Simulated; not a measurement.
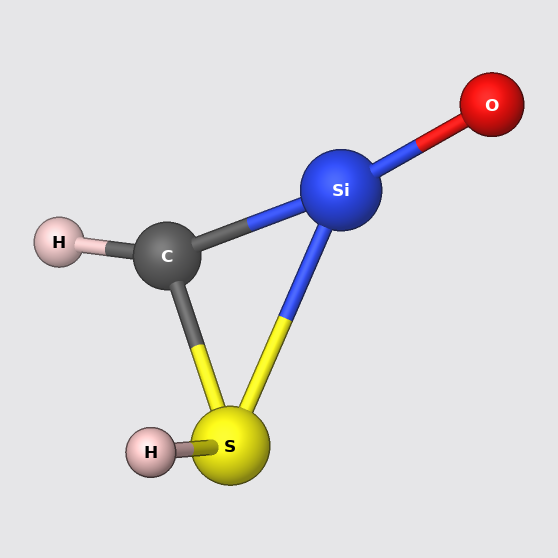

(Drawn from a calculation with the program.)

The picture shows a molecular structure as a ball-and-stick model. Every bond is drawn as one stick, whatever its order.

> Give the formula.

CH₂OSSi, 6 atoms: 1 carbon, 2 hydrogen, 1 oxygen, 1 sulfur and 1 silicon.

> How many atoms are distinct by symmetry?

6: 1 O, 1 Si, 1 C, 1 S, 1 H, 1 H.

> Which point group does it belong to?

C1.

> How many bonds of each kind are drawn?

1 O–Si, 1 C–H, 1 C–Si, 1 C–S, 1 S–Si, 1 S–H. Sticks follow a distance rule.

Time and hardware: the PBE0-D4/def2-TZVP run behind this (6 atoms in its input) took 60 s of wall time on 2 threads of Arm Neoverse V2. The host was shared, and the program was a development build.
